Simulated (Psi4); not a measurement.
# C2N2 (bisisocyanide): PBE0/aug-cc-pVDZ (Cholesky decomposition, cholesky tolerance 0.001, sweep point 6)

Aim: the vertical singlet–triplet gap of C2N2 (bisisocyanide) at PBE0/aug-cc-pVDZ (Cholesky decomposition, cholesky tolerance 0.001, sweep point 6), from 2 runs. 

The calculation is run with Psi4 1.11.

2 further runs of the same task are left out: 2 set aside as unsound or not needed.

## Step 1: The system as given

The species is C2N2 (4 atoms), meant as a singlet with charge 0. SMILES: `[C-]#[N+][N+]#[C-]`. The shape is that of a GFN2-xTB optimisation.

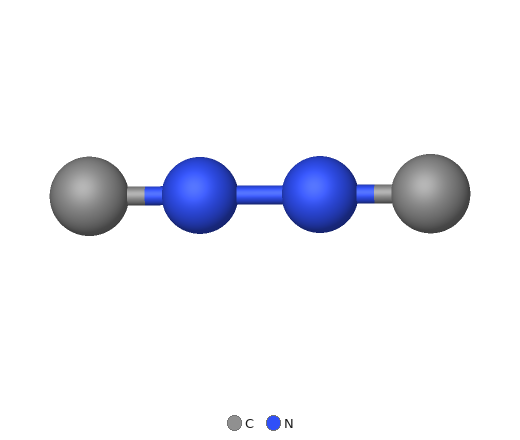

The structure, seen from a chosen angle (carbon grey, nitrogen blue).

## Step 2: The energy at PBE0/aug-cc-pVDZ (Cholesky decomposition, cholesky tolerance 0.001, sweep point 6)

c2n2.py reads:

```python
import psi4

psi4.set_memory(1600000000)
psi4.set_num_threads(1)
psi4.core.set_output_file('c2n2.out', False)

geom = psi4.geometry("""
0 1
C     -0.609790     1.674090     0.264450
N     -0.214360     0.588630     0.092920
N      0.214160    -0.588700    -0.093000
C      0.609980    -1.674030    -0.264370
symmetry c1
""")

psi4.set_options(dict(basis='aug-cc-pVDZ', puream=True, scf_type='cd', dft_radial_points=99, dft_spherical_points=590, cholesky_tolerance=0.001))

energy_value = psi4.energy("PBE0")
print(f'total energy {energy_value:.8f} hartree = {energy_value * 27.211386:.5f} eV')
```

The run is started by

```
python c2n2.py
```

c2n2.out:

```text
[...]
  Running in c1 symmetry.
[...]
  Nuclear repulsion =   82.079012321178936
[...]
  Multiplicity = 1
[...]
  Nalpha       = 13
  Nbeta        = 13
[...]
    Number of basis functions: 92
[...]
   @RKS iter   1:  -185.25497984118866   -4.83761e-01   4.76490e-03 ADIIS/DIIS
[...]
   @RKS iter   6:  -185.34712973450328   -4.61346e-07   8.41319e-07 DIIS
[...]
    Orbital Energies [Eh]
    ---------------------
    Doubly Occupied:
       1A    -14.538297     2A    -14.537885     3A    -10.340894
       4A    -10.340791     5A     -1.159805     6A     -0.997699
       7A     -0.850987     8A     -0.548180     9A     -0.548144
      10A     -0.385362    11A     -0.385345    12A     -0.383951
      13A     -0.370369
[...]
  @RKS Final Energy:  -185.34712973450328
   => Energetics <=
    Nuclear Repulsion Energy =             82.0790123211789364
    One-Electron Energy =                -410.9104294783241471
    Two-Electron Energy =                 161.8959737565416503
    DFT Exchange-Correlation Energy =     -18.4116863338997199
    Empirical Dispersion Energy =           0.0000000000000000
    VV10 Nonlocal Energy =                  0.0000000000000000
    Total Energy =                       -185.3471297345032838
[...]
 Multipole Moments:
 ------------------------------------------------------------------------------------
     Multipole            Electronic (a.u.)      Nuclear  (a.u.)        Total (a.u.)
 ------------------------------------------------------------------------------------
 L = 1.  Multiply by 2.5417464519 to convert [e a0] to [Debye]
 Dipole X            :          0.0002666            0.0000005            0.0002672
 Dipole Y            :         -0.0003671            0.0000002           -0.0003669
 Dipole Z            :         -0.0001492            0.0000002           -0.0001490
 Magnitude           :                                                    0.0004777
[...]
```

The script printed:

```text
total energy -185.34712973 hartree = -5043.55229 eV
```

Run time: 7.2 s. Hardware: 1 thread of Intel Xeon Platinum 8488C (Sapphire Rapids), shared host; peak memory 0.85 GiB.

## Step 3: The triplet at the same level

run.py reads:

```python
import psi4

psi4.set_memory('1600 MB')
psi4.set_num_threads(1)
psi4.core.set_output_file('c2n2.out', False)

molecule = psi4.geometry("""
0 3
C     -0.609790     1.674090     0.264450
N     -0.214360     0.588630     0.092920
N      0.214160    -0.588700    -0.093000
C      0.609980    -1.674030    -0.264370
units angstrom
symmetry c1
""")

psi4.set_options({
    'basis': 'aug-cc-pVDZ',
    'reference': 'uks',
    'puream': True,
    'scf_type': 'cd',
    'dft_radial_points': 99,
    'dft_spherical_points': 590,
    'cholesky_tolerance': 0.001,
    'maxiter': 150,
})

result = psi4.energy('pbe0')
print(f'pbe0 energy: {result:.10f} Eh')
```

The run is started by

```
python run.py
```

c2n2.out:

```text
[...]
  Running in c1 symmetry.
[...]
  Nuclear repulsion =   82.079012321178936
[...]
  Multiplicity = 3
[...]
  Nalpha       = 14
  Nbeta        = 12
[...]
    Number of basis functions: 92
[...]
   @UKS iter   1:  -185.02372904161638   -2.52510e-01   5.34897e-03 ADIIS/DIIS
[...]
   @UKS iter  13:  -185.14498410951174    1.57362e-08   1.27852e-07 DIIS
[...]
   @S^2 Observed:                2.039072828E+00
[...]
    Orbital Energies [Eh]
    ---------------------
    Alpha Occupied:
       1A    -14.530200     2A    -14.529775     3A    -10.346625
       4A    -10.346466     5A     -1.140106     6A     -0.988125
       7A     -0.842012     8A     -0.539265     9A     -0.531857
      10A     -0.443496    11A     -0.430263    12A     -0.395788
      13A     -0.381814    14A     -0.168081
    Alpha Virtual:
      15A     -0.086344    16A      0.013007    17A      0.022540
      18A      0.036927    19A      0.041608    20A      0.048961
      21A      0.053168    22A      0.061710    23A      0.092841
      24A      0.097694    25A      0.106063    26A      0.138962
[...]
  @UKS Final Energy:  -185.14498410951174
   => Energetics <=
    Nuclear Repulsion Energy =             82.0790123211789364
    One-Electron Energy =                -410.9276495206449908
    Two-Electron Energy =                 162.1118808378923006
    DFT Exchange-Correlation Energy =     -18.4082277479379819
    Empirical Dispersion Energy =           0.0000000000000000
    VV10 Nonlocal Energy =                  0.0000000000000000
    Total Energy =                       -185.1449841095117392
[...]
 Multipole Moments:
 ------------------------------------------------------------------------------------
     Multipole            Electronic (a.u.)      Nuclear  (a.u.)        Total (a.u.)
 ------------------------------------------------------------------------------------
 L = 1.  Multiply by 2.5417464519 to convert [e a0] to [Debye]
 Dipole X            :         -0.0000381            0.0000005           -0.0000376
 Dipole Y            :          0.0005633            0.0000002            0.0005634
 Dipole Z            :          0.0000548            0.0000002            0.0000550
 Magnitude           :                                                    0.0005674
[...]
```

On the terminal:

```text
pbe0 energy: -185.1449841095 Eh
```

It took 15 s on 1 thread of Intel Xeon Platinum 8488C (Sapphire Rapids), shared host; peak memory 0.85 GiB.

## Step 4: Summary of results

At PBE0/aug-cc-pVDZ (Cholesky decomposition, cholesky tolerance 0.001, sweep point 6):

```
                                        quantity          value
                           singlet: total energy  -185.34713 Eh
                          singlet: dipole moment         0.00 D
                            singlet: HOMO energy      -10.08 eV
                            singlet: LUMO energy       -1.94 eV
                          singlet: HOMO–LUMO gap        8.14 eV
                           triplet: total energy  -185.14498 Eh
                          triplet: dipole moment         0.00 D
     triplet: HOMO energy (highest over α and β)       -4.57 eV
                                   triplet: ⟨S²⟩          2.039
vertical energy of the triplet above the singlet       5.501 eV
```

**Reading.** At this shape the triplet lies 5.50 eV (127 kcal/mol) above the singlet.
